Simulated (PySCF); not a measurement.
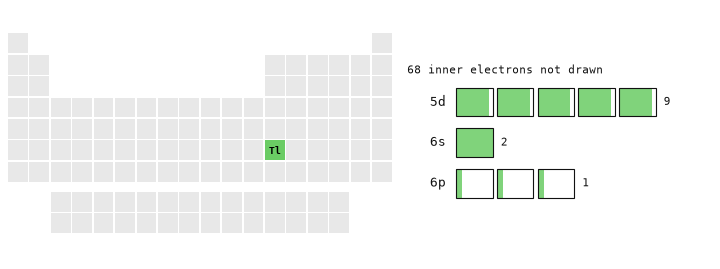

*Left, the place of thallium in the periodic table; right, the outer shells of the nominal configuration: a box for each of the 2l + 1 orbitals, shaded by the share of the shell that is filled, with the electron count at the right.*

**Run report: Tl⁺, atomic calculation**

- system: Tl⁺, configuration 1s2 2s2 2p6 3s2 3p6 3d10 4s2 4p6 4d10 4f14 5s2 5p6 5d9 6s2 6p1, multiplicity 3.
- method: unrestricted HF, aug-cc-pVTZ-PP plus 1 even-tempered diffuse shell per l with ECP60, scalar-relativistic core potential (PySCF)

## The input
```python
from pyscf import gto, scf, dft, mp, cc
import basis_set_exchange as bse
txt = bse.get_basis("aug-cc-pVTZ-PP", elements=["Tl"], fmt="nwchem", header=False, augment_diffuse=1)
cut = txt.index("\nECP")
mol = gto.M(atom="Tl 0 0 0", charge=1, spin=2, symmetry="D2h",
            basis=gto.basis.parse(txt[:cut]),
            ecp={"Tl": gto.basis.parse_ecp(txt[cut:])})
mf = scf.UHF(mol)
mf.irrep_nelec = {'Ag': (4, 3), 'B1g': (1, 1), 'B2g': (1, 1), 'B3g': (1, 1), 'B1u': (2, 1), 'B2u': (1, 1), 'B3u': (1, 1)}
mf.kernel()
```

The script is an equivalent of what the driver set up; the driver started from orbitals of its own, so the log can be shorter than this script's would be, and it computed the properties (radii, ⟨L²⟩, response) afterwards. It held the occupations shell by shell, which the script's counts by irreducible representation don't always enforce.

Hardware: 1 CPU thread, shared host.

Launched within a batch (the task file carries these settings):
```bash
OMP_NUM_THREADS=1 python <driver script> TASK.json OUT
```

## The program's output (extracts)
```
damping factor = 0
level_shift factor = 0
DIIS = <class 'pyscf.scf.diis.CDIIS'>
diis_start_cycle = 1
diis_space = 10
diis_damp = 0
SCF conv_tol = 1e-09
SCF conv_tol_grad = None
number electrons alpha = 11  beta = 9
cycle= 1 E= -170.804191344839  delta_E= -0.0144  |g|= 0.065  |ddm|= 0.239
cycle= 2 E= -170.873266235978  delta_E= -0.0691  |g|= 0.147  |ddm|= 0.57
cycle= 3 E= -170.795314235218  delta_E= 0.078  |g|= 0.0449  |ddm|= 0.755
cycle= 4 E= -170.792231792032  delta_E= 0.00308  |g|= 0.0226  |ddm|= 0.176
cycle= 5 E= -170.792542282976  delta_E= -0.00031  |g|= 0.0133  |ddm|= 0.13
cycle= 6 E= -170.792482004415  delta_E= 6.03e-05  |g|= 0.00305  |ddm|= 0.0524
cycle= 7 E= -170.792473514643  delta_E= 8.49e-06  |g|= 0.000751  |ddm|= 0.0142
cycle= 8 E= -170.792473761842  delta_E= -2.47e-07  |g|= 9.5e-05  |ddm|= 0.00312
cycle= 9 E= -170.792473766073  delta_E= -4.23e-09  |g|= 4.46e-06  |ddm|= 0.000339
cycle= 10 E= -170.792473766068  delta_E= 4.63e-12  |g|= 1.26e-06  |ddm|= 4.04e-05
converged SCF energy = -170.792473766068  <S^2> = 2.0066411  2S+1 = 3.0044242
```

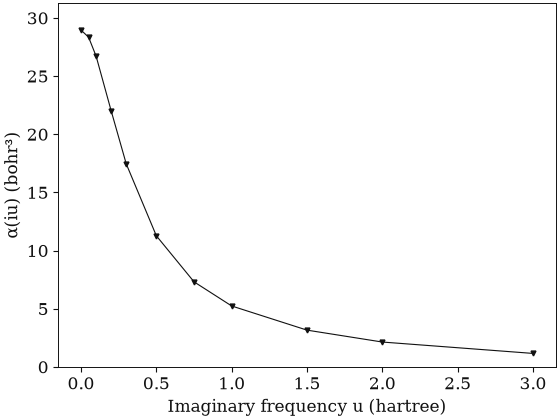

*Dipole polarisability at imaginary frequency of Tl⁺ ([Xe] 4f¹⁴ 5d⁹ 6s² 6p). Coupled response at the HF level; PySCF, aug-cc-pVTZ-PP plus 1 diffuse shell for each l with a 60-electron core potential, unrestricted single determinants, no spin-orbit coupling.*

The static dipole polarisability is 29.0 bohr³; α(iu) falls to half of it near u = 0.38 hartree. The Casimir–Polder integral gives C₆ = 253 hartree bohr⁶ for two such species.

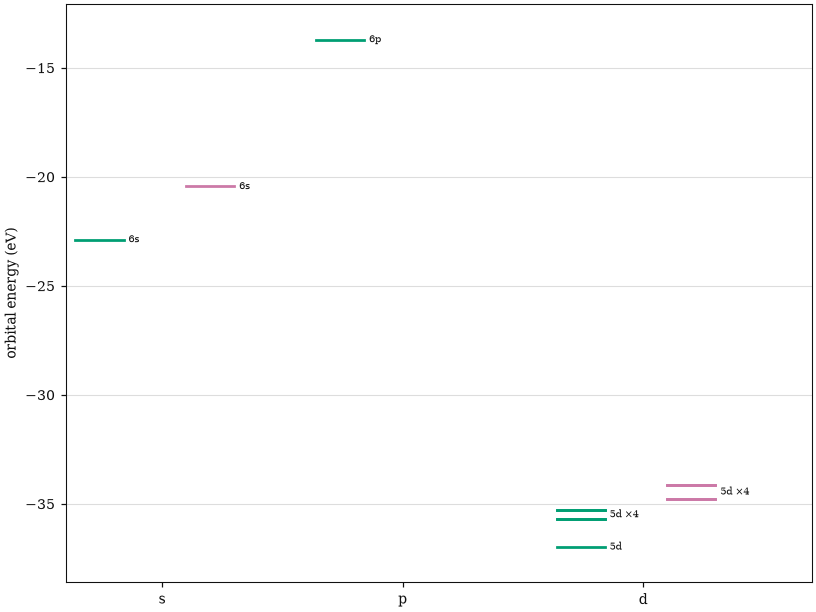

*Orbital energies of the mean field, from the top down to −37.0 eV, by angular momentum, α spin at the left of each column and β at the right; ×n counts the orbitals under one label. Empty levels that the record names by l alone aren't drawn.*

The highest filled orbital is 6p α at −13.7 eV, the lowest empty one d β at −17.1 eV.

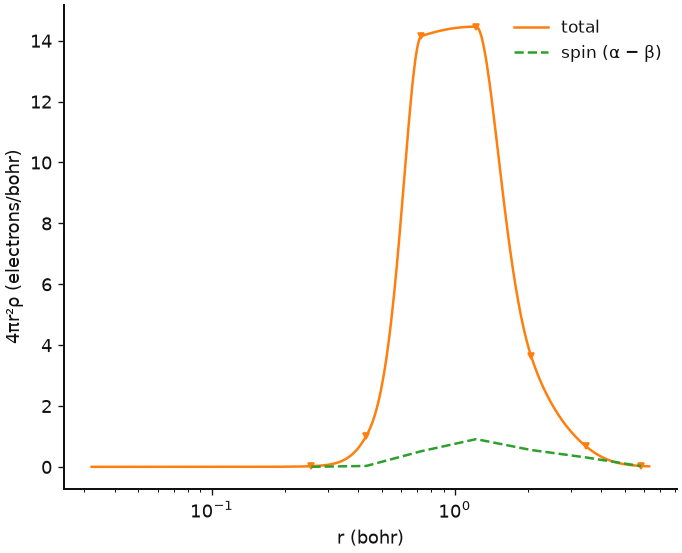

*Spherically averaged radial density 4πr²ρ of the mean field (valence electrons alone, under a core potential) and its spin part; markers are the stored points, which are sparse, and the line is a monotone interpolation between them.*

The largest stored value is 14.5 electrons/bohr at r = 1.2 bohr. Root-mean-square radii of the shells: 5s 0.948, 5p 1.08, 5d 1.44, 6s 2.52, 6p 3.24 bohr.

## Key numbers

| quantity | value |
| --- | --- |
| outcome | converged |
| total energy (valence electrons, under a core potential) | −170.792474 hartree |
| ⟨S²⟩ | 2.007 |
| ⟨L²⟩ | 8.01 |
| static polarisability | 29.0 bohr³ |
| C₆ of the like pair | 253 hartree bohr⁶ |
| SCF iterations | 10 |
| CPU time | 3.6 s (integrals apart) |

## Notes

This is not the ground configuration of the species. ⟨L²⟩ departs from that of the intended term, so the determinant mixes terms. To bear in mind: determinant is not a pure L term.
